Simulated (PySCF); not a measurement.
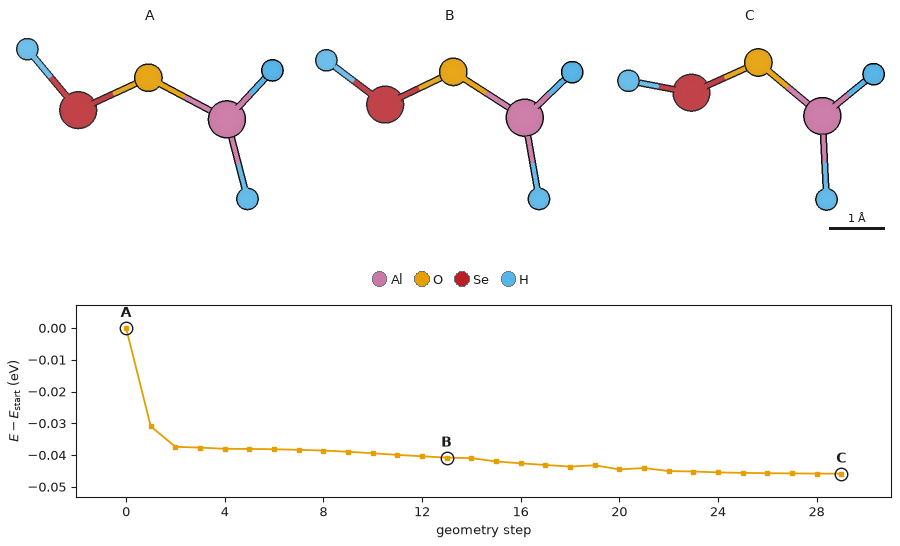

Frames of a relaxation of AlH3SeO, marked on the history of the run. A ball-and-stick model, seen at a tilt.

It is one of the separated reactants of a reaction.

Level of theory: PySCF, RKS PBE0-D4/def2-TZVP, density fitting. 

What happens along the run?

Answer. Over 29 geometry steps the energy falls by 0.046 eV. An H atom moves most after the best rigid fit: 0.68 Å. Largest moves by element: H 0.68 Å, Se 0.47 Å, O 0.39 Å, Al 0.11 Å. Among the contacts that change: O–Se 1.827 → 1.791 Å, Al–O 1.731 → 1.710 Å, Al–H 1.595 → 1.579 Å, H–Se 1.491 → 1.476 Å. Bond angles that change, for instance: Al–O–Se 130.5° → 125.7°. Groups turn about O–Se by about 60°. Cost: 4.2 min on 2 threads of Intel Xeon @ 2.60GHz, with other jobs on the host. From step 0 to 13: an H atom moves most (0.27 Å), energy −0.041 eV. From step 13 to 29: an H atom moves most (0.41 Å), energy −0.005 eV.

| step | E − E(0), eV |
| --- | --- |
| 0 | 0.0000 |
| 1 | -0.0310 |
| 2 | -0.0374 |
| 3 | -0.0376 |
| 4 | -0.0380 |
| 5 | -0.0381 |
| 6 | -0.0382 |
| 7 | -0.0383 |
| 8 | -0.0386 |
| 9 | -0.0389 |
| 10 | -0.0394 |
| 11 | -0.0399 |
| 12 | -0.0404 |
| 13 | -0.0408 |
| 14 | -0.0409 |
| 15 | -0.0420 |
| 16 | -0.0426 |
| 17 | -0.0431 |
| 18 | -0.0436 |
| 19 | -0.0432 |
| 20 | -0.0445 |
| 21 | -0.0441 |
| 22 | -0.0450 |
| 23 | -0.0452 |
| 24 | -0.0454 |
| 25 | -0.0456 |
| 26 | -0.0457 |
| 27 | -0.0458 |
| 28 | -0.0458 |
| 29 | -0.0458 |
